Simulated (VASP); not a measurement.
# Zn4Te3O: geometry relaxation (part 1 of 5)

- system: Zn4Te3O (P6mm, 8 atoms in the cell)
- method: Kohn-Sham DFT of a periodic cell, PBE, VASP PAW PBE potentials, recommended, no spin polarisation (VASP 6.6.1)

The structure was built on a prototype by a generator; it need not be a known phase. The run did not end well.

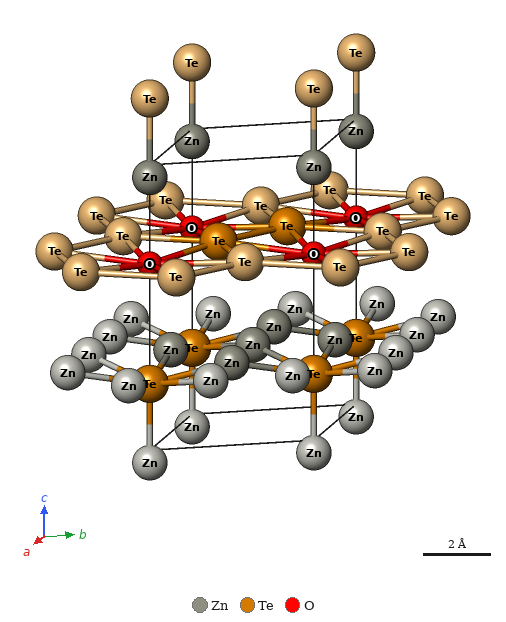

**Figure 1.** The starting structure (ball-and-stick view of the cell of the calculation, seen slightly off an axis; neighbours outside the cell are drawn fainter).

## INCAR
```
SYSTEM = Zn4Te3O
ALGO     = Fast           ! electronic algorithm
EDIFF    = 1E-4           ! SCF threshold, eV
EDIFFG   = -0.08          ! ionic threshold
ENCUT    = 520            ! plane-wave cutoff, eV
GGA      = PE             ! functional
IBRION   = 2              ! ionic algorithm
ISIF     = 3              ! what is computed and relaxed
ISMEAR   = 0              ! smearing method
LASPH    = .True.         ! aspherical terms in the spheres
LCHARG   = .False.        ! write CHGCAR
LREAL    = .False.        ! projectors in reciprocal space
LWAVE    = .False.        ! write WAVECAR
NELM     = 60             ! most SCF steps
NSW      = 24             ! ionic steps
PREC     = Normal         ! precision mode
SIGMA    = 0.15           ! smearing width, eV
```

## KPOINTS
```
k-points
0
Gamma
  3 3 2
  0 0 0
```

## POSCAR
```
Zn4Te3O
1.0
    5.1597278900      0.0000000000      0.0000000000
   -2.5798639500      4.4684554300      0.0000000000
    0.0000000000      0.0000000000      8.8533075500
Zn Te O
4 3 1
Direct
    0.0000000000      0.0000000000      0.9560940700
    0.5000000000      0.0000000000      0.2892942900
    0.0000000000      0.5000000000      0.2892942900
    0.5000000000      0.5000000000      0.2892942900
    0.3333333300      0.6666666700      0.6777528600
    0.6666666700      0.3333333300      0.6777528600
    0.0000000000      0.0000000000      0.2325528600
    0.0000000000      0.0000000000      0.6516123100
```

Launch command:
```bash
cat potpaw_PBE.64/Zn/POTCAR potpaw_PBE.64/Te/POTCAR potpaw_PBE.64/O/POTCAR > POTCAR
mpirun -np 1 vasp_std > vasp.out
```

## OSZICAR
```
N       E                     dE             d eps       ncg     rms          rms(c)
DAV:   1     0.523660923142E+03    0.52366E+03   -0.31219E+04   516   0.182E+03
DAV:   2     0.540793095143E+02   -0.46958E+03   -0.45907E+03   524   0.409E+02
DAV:   3    -0.153788854080E+02   -0.69458E+02   -0.68133E+02   637   0.140E+02
DAV:   4    -0.192534781687E+02   -0.38746E+01   -0.38255E+01   562   0.288E+01
DAV:   5    -0.193361490116E+02   -0.82671E-01   -0.82551E-01   647   0.417E+00    0.192E+01
RMM:   6    -0.195952605673E+02   -0.25911E+00   -0.10559E+01   517   0.168E+01    0.309E+01
RMM:   7    -0.153188664357E+02    0.42764E+01   -0.66107E+00   516   0.928E+00    0.920E+00
RMM:   8    -0.145741074428E+02    0.74476E+00   -0.10823E+00   528   0.529E+00    0.401E+00
RMM:   9    -0.144875384404E+02    0.86569E-01   -0.22451E-01   519   0.229E+00    0.244E+00
RMM:  10    -0.144558457527E+02    0.31693E-01   -0.13115E-01   528   0.145E+00    0.625E-01
RMM:  11    -0.144566216044E+02   -0.77585E-03   -0.15597E-02   540   0.706E-01    0.416E-01
RMM:  12    -0.144571701958E+02   -0.54859E-03   -0.32844E-03   531   0.246E-01    0.190E-01
RMM:  13    -0.144570978172E+02    0.72379E-04   -0.21074E-03   400   0.149E-01    0.864E-02
RMM:  14    -0.144570079809E+02    0.89836E-04   -0.33363E-04   337   0.872E-02
   1 F= -.14457008E+02 E0= -.14445562E+02  d E =-.144570E+02
       N       E                     dE             d eps       ncg     rms          rms(c)
DAV:   1    -0.190634402955E+02   -0.46063E+01   -0.32285E+02   519   0.145E+02    0.165E+01
RMM:   2    -0.166246312299E+02    0.24388E+01   -0.21127E+01   518   0.392E+01    0.811E+00
RMM:   3    -0.166368718094E+02   -0.12241E-01   -0.35297E+00   521   0.823E+00    0.835E+00
RMM:   4    -0.157040059997E+02    0.93287E+00   -0.79668E-01   518   0.348E+00    0.325E+00
RMM:   5    -0.155750814293E+02    0.12892E+00   -0.53677E-01   531   0.287E+00    0.198E+00
RMM:   6    -0.155230456321E+02    0.52036E-01   -0.63554E-02   521   0.162E+00    0.727E-01
RMM:   7    -0.155205797290E+02    0.24659E-02   -0.21345E-02   525   0.761E-01    0.342E-01
RMM:   8    -0.155201564488E+02    0.42328E-03   -0.35979E-03   534   0.438E-01    0.155E-01
RMM:   9    -0.155201278859E+02    0.28563E-04   -0.75748E-04   440   0.140E-01
   2 F= -.15520128E+02 E0= -.15506887E+02  d E =-.106312E+01
       N       E                     dE             d eps       ncg     rms          rms(c)
DAV:   1    -0.209476126255E+02   -0.54275E+01   -0.48339E+02   519   0.177E+02    0.197E+01
RMM:   2    -0.194527152072E+02    0.14949E+01   -0.29210E+01   516   0.456E+01    0.181E+01
RMM:   3    -0.184078693747E+02    0.10448E+01   -0.89981E+00   518   0.121E+01    0.104E+01
RMM:   4    -0.168134528785E+02    0.15944E+01   -0.93874E-01   516   0.408E+00    0.613E+00
RMM:   5    -0.162728463980E+02    0.54061E+00   -0.16963E+00   551   0.365E+00    0.289E+00
RMM:   6    -0.162258827872E+02    0.46964E-01   -0.10840E-01   527   0.176E+00    0.210E+00
RMM:   7    -0.161906635408E+02    0.35219E-01   -0.11163E-01   543   0.123E+00    0.846E-01
RMM:   8    -0.161876869254E+02    0.29766E-02   -0.92402E-03   522   0.641E-01    0.379E-01
RMM:   9    -0.161878279320E+02   -0.14101E-03   -0.33500E-03   507   0.278E-01    0.459E-01
RMM:  10    -0.161859132283E+02    0.19147E-02   -0.22580E-03   431   0.178E-01    0.106E-01
RMM:  11    -0.161859377271E+02   -0.24499E-04   -0.10694E-03   375   0.108E-01    0.741E-02
RMM:  12    -0.161858919061E+02    0.45821E-04   -0.12213E-04   289   0.521E-02
   3 F= -.16185892E+02 E0= -.16150226E+02  d E =-.172888E+01
       N       E                     dE             d eps       ncg     rms          rms(c)
DAV:   1    -0.217436764063E+02   -0.55577E+01   -0.30220E+03   516   0.484E+02    0.543E+01
RMM:   2    -0.169925323390E+02    0.47511E+01   -0.19655E+02   517   0.108E+02    0.183E+01
RMM:   3    -0.186097973314E+02   -0.16173E+01   -0.22638E+01   519   0.281E+01    0.146E+01
RMM:   4    -0.159946642352E+02    0.26151E+01   -0.38319E+00   517   0.108E+01    0.976E+00
RMM:   5    -0.176608299688E+02   -0.16662E+01   -0.43171E+00   550   0.721E+00    0.195E+01
RMM:   6    -0.149797373456E+02    0.26811E+01   -0.11201E+00   528   0.453E+00    0.521E+00
RMM:   7    -0.149284273555E+02    0.51310E-01   -0.12870E+00   544   0.400E+00    0.196E+00
RMM:   8    -0.149005982124E+02    0.27829E-01   -0.63375E-02   521   0.133E+00    0.158E+00
RMM:   9    -0.148748381021E+02    0.25760E-01   -0.18854E-02   517   0.562E-01    0.105E+00
RMM:  10    -0.148601388721E+02    0.14699E-01   -0.53129E-02   537   0.577E-01    0.272E-01
RMM:  11    -0.148613454869E+02   -0.12066E-02   -0.13370E-02   484   0.395E-01    0.388E-01
RMM:  12    -0.148602345890E+02    0.11109E-02   -0.78132E-04   406   0.141E-01    0.332E-01
RMM:  13    -0.148588593169E+02    0.13753E-02   -0.82649E-04   394   0.878E-02    0.156E-01
RMM:  14    -0.148585806049E+02    0.27871E-03   -0.59291E-04   370   0.678E-02    0.487E-02
RMM:  15    -0.148585299470E+02    0.50658E-04   -0.15163E-04   308   0.416E-02
   4 F= -.14858530E+02 E0= -.14808392E+02  d E =-.401522E+00
       N       E                     dE             d eps       ncg     rms          rms(c)
DAV:   1    -0.276054771933E+02   -0.12747E+02   -0.17318E+03   516   0.254E+02    0.420E+01
RMM:   2    -0.339458180948E+02   -0.63403E+01   -0.26246E+02   548   0.874E+01    0.223E+01
RMM:   3    -0.203779359849E+02    0.13568E+02   -0.19956E+01   516   0.283E+01    0.148E+01
RMM:   4    -0.222246060876E+02   -0.18467E+01   -0.12103E+01   540   0.136E+01    0.248E+01
RMM:   5    -0.167820031479E+02    0.54426E+01   -0.72350E+00   532   0.123E+01    0.621E+00
RMM:   6    -0.168033605722E+02   -0.21357E-01   -0.15469E+00   517   0.566E+00    0.556E+00
RMM:   7    -0.162851123181E+02    0.51825E+00   -0.30501E-01   520   0.237E+00    0.180E+00
RMM:   8    -0.162611150691E+02    0.23997E-01   -0.68242E-02   541   0.107E+00    0.136E+00
RMM:   9    -0.162734691714E+02   -0.12354E-01   -0.11261E-02   561   0.420E-01    0.154E+00
RMM:  10    -0.162241932381E+02    0.49276E-01   -0.39382E-02   605   0.566E-01    0.811E-01
RMM:  11    -0.162267882467E+02   -0.25950E-02   -0.36481E-02   588   0.562E-01    0.115E+00
RMM:  12    -0.162188255730E+02    0.79627E-02   -0.82576E-03   501   0.314E-01    0.517E-01
RMM:  13    -0.162189218964E+02   -0.96323E-04   -0.21760E-03   414   0.156E-01    0.301E-01
RMM:  14    -0.162190995194E+02   -0.17762E-03   -0.89078E-04   374   0.872E-02    0.284E-01
RMM:  15    -0.162187306312E+02    0.36889E-03   -0.40551E-04   345   0.679E-02    0.142E-01
RMM:  16    -0.162186607818E+02    0.69849E-04   -0.18534E-04   322   0.417E-02
   5 F= -.16218661E+02 E0= -.16174824E+02  d E =-.176165E+01
       N       E                     dE             d eps       ncg     rms          rms(c)
DAV:   1    -0.177176435573E+02   -0.14989E+01   -0.21692E+02   516   0.823E+01    0.843E+00
RMM:   2    -0.174455521344E+02    0.27209E+00   -0.10264E+01   523   0.211E+01    0.625E+00
RMM:   3    -0.172096013647E+02    0.23595E+00   -0.15397E+00   516   0.738E+00    0.439E+00
RMM:   4    -0.169544452817E+02    0.25516E+00   -0.35075E-01   528   0.276E+00    0.209E+00
RMM:   5    -0.169213714380E+02    0.33074E-01   -0.94948E-02   518   0.143E+00    0.140E+00
RMM:   6    -0.169172582128E+02    0.41132E-02   -0.34285E-02   532   0.871E-01    0.773E-01
RMM:   7    -0.169109405606E+02    0.63177E-02   -0.61272E-03   525   0.389E-01    0.329E-01
RMM:   8    -0.169108430357E+02    0.97525E-04   -0.24333E-03   491   0.221E-01    0.149E-01
RMM:   9    -0.169108682439E+02   -0.25208E-04   -0.10128E-03   411   0.119E-01    0.124E-01
RMM:  10    -0.169107244504E+02    0.14379E-03   -0.23381E-04   318   0.657E-02    0.238E-02
RMM:  11    -0.169107324576E+02   -0.80072E-05   -0.46510E-05   262   0.309E-02
   6 F= -.16910732E+02 E0= -.16853261E+02  d E =-.692072E+00
       N       E                     dE             d eps       ncg     rms          rms(c)
DAV:   1    -0.169181117394E+02   -0.73873E-02   -0.97594E-01   543   0.574E+00    0.654E-01
RMM:   2    -0.169202847653E+02   -0.21730E-02   -0.57083E-02   523   0.168E+00    0.800E-01
RMM:   3    -0.169157367051E+02    0.45481E-02   -0.69885E-03   516   0.458E-01    0.381E-01
RMM:   4    -0.169145400089E+02    0.11967E-02   -0.15266E-03   479   0.189E-01    0.183E-01
RMM:   5    -0.169143617776E+02    0.17823E-03   -0.70702E-04   388   0.108E-01    0.893E-02
RMM:   6    -0.169142943288E+02    0.67449E-04   -0.15788E-04   312   0.584E-02
   7 F= -.16914294E+02 E0= -.16856459E+02  d E =-.695634E+00
       N       E                     dE             d eps       ncg     rms          rms(c)
DAV:   1    -0.188463195461E+02   -0.19320E+01   -0.27502E+01   622   0.487E+01    0.110E+01
RMM:   2    -0.181361488727E+02    0.71017E+00   -0.11811E+01   520   0.238E+01    0.617E+00
RMM:   3    -0.172153245166E+02    0.92082E+00   -0.12828E+00   516   0.568E+00    0.221E+00
RMM:   4    -0.171545529544E+02    0.60772E-01   -0.22464E-01   516   0.219E+00    0.158E+00
RMM:   5    -0.171299534951E+02    0.24599E-01   -0.48586E-02   544   0.982E-01    0.926E-01
RMM:   6    -0.171279180416E+02    0.20355E-02   -0.40436E-02   535   0.987E-01    0.953E-01
RMM:   7    -0.171211057478E+02    0.68123E-02   -0.24348E-02   547   0.554E-01    0.582E-01
RMM:   8    -0.171206330664E+02    0.47268E-03   -0.26427E-03   511   0.232E-01    0.515E-01
RMM:   9    -0.171180905294E+02    0.25425E-02   -0.17463E-03   431   0.183E-01    0.128E-01
RMM:  10    -0.171180425353E+02    0.47994E-04   -0.87001E-04   364   0.110E-01
   8 F= -.17118043E+02 E0= -.17067946E+02  d E =-.203748E+00
       N       E                     dE             d eps       ncg     rms          rms(c)
DAV:   1    -0.255580484929E+02   -0.84400E+01   -0.12643E+02   628   0.103E+02    0.244E+01
RMM:   2    -0.197288001930E+02    0.58292E+01   -0.64770E+01   526   0.604E+01    0.990E+00
RMM:   3    -0.175647727455E+02    0.21640E+01   -0.59637E+00   516   0.189E+01    0.416E+00
RMM:   4    -0.173252245509E+02    0.23955E+00   -0.92939E-01   516   0.463E+00    0.262E+00
RMM:   5    -0.172647617501E+02    0.60463E-01   -0.15439E-01   531   0.201E+00    0.184E+00
RMM:   6    -0.172707790191E+02   -0.60173E-02   -0.14355E-01   538   0.183E+00    0.191E+00
RMM:   7    -0.172315293895E+02    0.39250E-01   -0.38284E-02   534   0.838E-01    0.721E-01
RMM:   8    -0.172322675516E+02   -0.73816E-03   -0.15699E-02   524   0.523E-01    0.385E-01
RMM:   9    -0.172313262020E+02    0.94135E-03   -0.53896E-03   506   0.276E-01    0.160E-01
RMM:  10    -0.172310419863E+02    0.28422E-03   -0.69948E-04   399   0.124E-01    0.385E-02
RMM:  11    -0.172310528637E+02   -0.10877E-04   -0.15992E-04   309   0.669E-02
   9 F= -.17231053E+02 E0= -.17193247E+02  d E =-.316759E+00
       N       E                     dE             d eps       ncg     rms          rms(c)
DAV:   1    -0.179171396871E+02   -0.68610E+00   -0.11569E+01   614   0.360E+01    0.646E+00
RMM:   2    -0.176146225714E+02    0.30252E+00   -0.31214E+00   516   0.134E+01    0.492E+00
RMM:   3    -0.173715691199E+02    0.24305E+00   -0.61588E-01   516   0.298E+00    0.272E+00
RMM:   4    -0.172747451393E+02    0.96824E-01   -0.77807E-02   516   0.149E+00    0.998E-01
RMM:   5    -0.172570430232E+02    0.17702E-01   -0.32289E-02   518   0.812E-01    0.585E-01
RMM:   6    -0.172524347840E+02    0.46082E-02   -0.64589E-03   544   0.465E-01    0.316E-01
RMM:   7    -0.172516273097E+02    0.80747E-03   -0.18469E-03   515   0.250E-01    0.147E-01
RMM:   8    -0.172515575802E+02    0.69730E-04   -0.52727E-04   440   0.182E-01
  10 F= -.17251558E+02 E0= -.17211094E+02  d E =-.337263E+00
       N       E                     dE             d eps       ncg     rms          rms(c)
DAV:   1    -0.173852501678E+02   -0.13362E+00   -0.51511E+00   519   0.137E+01    0.210E+00
RMM:   2    -0.173925714450E+02   -0.73213E-02   -0.31112E-01   516   0.388E+00    0.235E+00
RMM:   3    -0.173215798594E+02    0.70992E-01   -0.64276E-02   516   0.114E+00    0.888E-01
RMM:   4    -0.173056394914E+02    0.15940E-01   -0.20647E-02   516   0.754E-01    0.335E-01
RMM:   5    -0.173038537036E+02    0.17858E-02   -0.47594E-03   520   0.368E-01    0.145E-01
RMM:   6    -0.173037315132E+02    0.12219E-03   -0.10149E-03   502   0.212E-01    0.879E-02
RMM:   7    -0.173037233414E+02    0.81718E-05   -0.27989E-04   345   0.944E-02
  11 F= -.17303723E+02 E0= -.17266048E+02  d E =-.521658E-01
       N       E                     dE             d eps       ncg     rms          rms(c)
DAV:   1    -0.181836032173E+02   -0.87987E+00   -0.46447E+01   519   0.406E+01    0.612E+00
RMM:   2    -0.178730299833E+02    0.31057E+00   -0.23744E+00   516   0.110E+01    0.450E+00
RMM:   3    -0.176123405648E+02    0.26069E+00   -0.42864E-01   516   0.334E+00    0.256E+00
RMM:   4    -0.174807892440E+02    0.13155E+00   -0.15631E-01   518   0.205E+00    0.882E-01
RMM:   5    -0.174699073080E+02    0.10882E-01   -0.35630E-02   525   0.108E+00    0.422E-01
RMM:   6    -0.174690457807E+02    0.86153E-03   -0.91593E-03   536   0.710E-01    0.218E-01
RMM:   7    -0.174690878627E+02   -0.42082E-04   -0.22835E-03   534   0.286E-01    0.101E-01
RMM:   8    -0.174691298811E+02   -0.42018E-04   -0.49365E-04   390   0.137E-01
  12 F= -.17469130E+02 E0= -.17439690E+02  d E =-.217572E+00
       N       E                     dE             d eps       ncg     rms          rms(c)
DAV:   1    -0.205506310630E+02   -0.30815E+01   -0.18864E+02   528   0.813E+01    0.127E+01
RMM:   2    -0.188642973593E+02    0.16863E+01   -0.99725E+00   521   0.222E+01    0.739E+00
RMM:   3    -0.180574782349E+02    0.80682E+00   -0.17286E+00   520   0.750E+00    0.442E+00
RMM:   4    -0.177662625351E+02    0.29122E+00   -0.47690E-01   518   0.351E+00    0.166E+00
RMM:   5    -0.177375959463E+02    0.28667E-01   -0.11045E-01   530   0.189E+00    0.172E+00
RMM:   6    -0.177293712551E+02    0.82247E-02   -0.29350E-02   522   0.111E+00    0.485E-01
RMM:   7    -0.177298746336E+02   -0.50338E-03   -0.78131E-03   541   0.440E-01    0.258E-01
RMM:   8    -0.177298329994E+02    0.41634E-04   -0.18291E-03   524   0.296E-01    0.133E-01
RMM:   9    -0.177298549317E+02   -0.21932E-04   -0.69696E-04   429   0.147E-01
  13 F= -.17729855E+02 E0= -.17697285E+02  d E =-.478297E+00
       N       E                     dE             d eps       ncg     rms          rms(c)
DAV:   1    -0.287238691472E+02   -0.10994E+02   -0.81311E+02   522   0.172E+02    0.306E+01
RMM:   2    -0.205833944240E+02    0.81405E+01   -0.56049E+01   530   0.489E+01    0.144E+01
RMM:   3    -0.178093202054E+02    0.27741E+01   -0.11181E+01   520   0.218E+01    0.732E+00
RMM:   4    -0.171351347252E+02    0.67419E+00   -0.21066E+00   525   0.685E+00    0.328E+00
RMM:   5    -0.170650222075E+02    0.70113E-01   -0.36745E-01   524   0.346E+00    0.188E+00
RMM:   6    -0.170588802580E+02    0.61419E-02   -0.11346E-01   531   0.197E+00    0.821E-01
RMM:   7    -0.170594618577E+02   -0.58160E-03   -0.25927E-02   541   0.109E+00    0.324E-01
RMM:   8    -0.170596443695E+02   -0.18251E-03   -0.81815E-03   535   0.488E-01    0.148E-01
RMM:   9    -0.170596777340E+02   -0.33365E-04   -0.18991E-03   525   0.265E-01    0.105E-01
RMM:  10    -0.170597092501E+02   -0.31516E-04   -0.71967E-04   424   0.145E-01
  14 F= -.17059709E+02 E0= -.17050268E+02  d E =0.191848E+00
       N       E                     dE             d eps       ncg     rms          rms(c)
DAV:   1    -0.249472419871E+02   -0.78876E+01   -0.55549E+02   547   0.201E+02    0.234E+01
RMM:   2    -0.199433670247E+02    0.50039E+01   -0.36572E+01   521   0.524E+01    0.116E+01
RMM:   3    -0.186146592023E+02    0.13287E+01   -0.32515E+00   518   0.988E+00    0.658E+00
RMM:   4    -0.179621317864E+02    0.65253E+00   -0.16181E+00   521   0.551E+00    0.338E+00
RMM:   5    -0.178248187304E+02    0.13731E+00   -0.32542E-01   529   0.271E+00    0.165E+00
RMM:   6    -0.178185019030E+02    0.63168E-02   -0.52243E-02   540   0.130E+00    0.707E-01
RMM:   7    -0.178171918238E+02    0.13101E-02   -0.16134E-02   544   0.579E-01    0.333E-01
RMM:   8    -0.178171779989E+02    0.13825E-04   -0.36107E-03   549   0.346E-01    0.162E-01
RMM:   9    -0.178172343959E+02   -0.56397E-04   -0.12670E-03   513   0.214E-01    0.559E-02
RMM:  10    -0.178172497662E+02   -0.15370E-04   -0.34451E-04   342   0.919E-02
  15 F= -.17817250E+02 E0= -.17794271E+02  d E =-.565692E+00
       N       E                     dE             d eps       ncg     rms          rms(c)
DAV:   1    -0.182312801646E+02   -0.41405E+00   -0.24963E+01   541   0.309E+01    0.490E+00
RMM:   2    -0.179335458479E+02    0.29773E+00   -0.13029E+00   520   0.848E+00    0.249E+00
RMM:   3    -0.178447350212E+02    0.88811E-01   -0.21794E-01   521   0.272E+00    0.135E+00
RMM:   4    -0.178128548738E+02    0.31880E-01   -0.70343E-02   527   0.125E+00    0.531E-01
RMM:   5    -0.178105067012E+02    0.23482E-02   -0.98605E-03   533   0.554E-01    0.313E-01
RMM:   6    -0.178103444501E+02    0.16225E-03   -0.29976E-03   511   0.258E-01    0.941E-02
RMM:   7    -0.178103588167E+02   -0.14367E-04   -0.68400E-04   410   0.162E-01
  16 F= -.17810359E+02 E0= -.17792471E+02  d E =-.558801E+00
       N       E                     dE             d eps       ncg     rms          rms(c)
DAV:   1    -0.178233938565E+02   -0.13049E-01   -0.22310E-01   570   0.268E+00    0.419E-01
RMM:   2    -0.178213323019E+02    0.20616E-02   -0.73904E-03   519   0.655E-01    0.220E-01
RMM:   3    -0.178204283752E+02    0.90393E-03   -0.22916E-03   521   0.301E-01    0.102E-01
RMM:   4    -0.178203107703E+02    0.11760E-03   -0.56454E-04   422   0.133E-01    0.567E-02
RMM:   5    -0.178202963205E+02    0.14450E-04   -0.91408E-05   293   0.534E-02
  17 F= -.17820296E+02 E0= -.17802532E+02  d E =-.993750E-02
       N       E                     dE             d eps       ncg     rms          rms(c)
DAV:   1    -0.178737072147E+02   -0.53396E-01   -0.20016E+00   525   0.812E+00    0.126E+00
RMM:   2    -0.178553696411E+02    0.18338E-01   -0.68425E-02   521   0.201E+00    0.668E-01
RMM:   3    -0.178471089348E+02    0.82607E-02   -0.20947E-02   520   0.901E-01    0.296E-01
RMM:   4    -0.178460484731E+02    0.10605E-02   -0.48521E-03   532   0.397E-01    0.159E-01
```

Timing: the PBE cell relaxation behind this (8 atoms in its input) lasted 9 min of wall time on one MPI rank of Intel Xeon Platinum 8488C (Sapphire Rapids). The host was shared with other jobs.
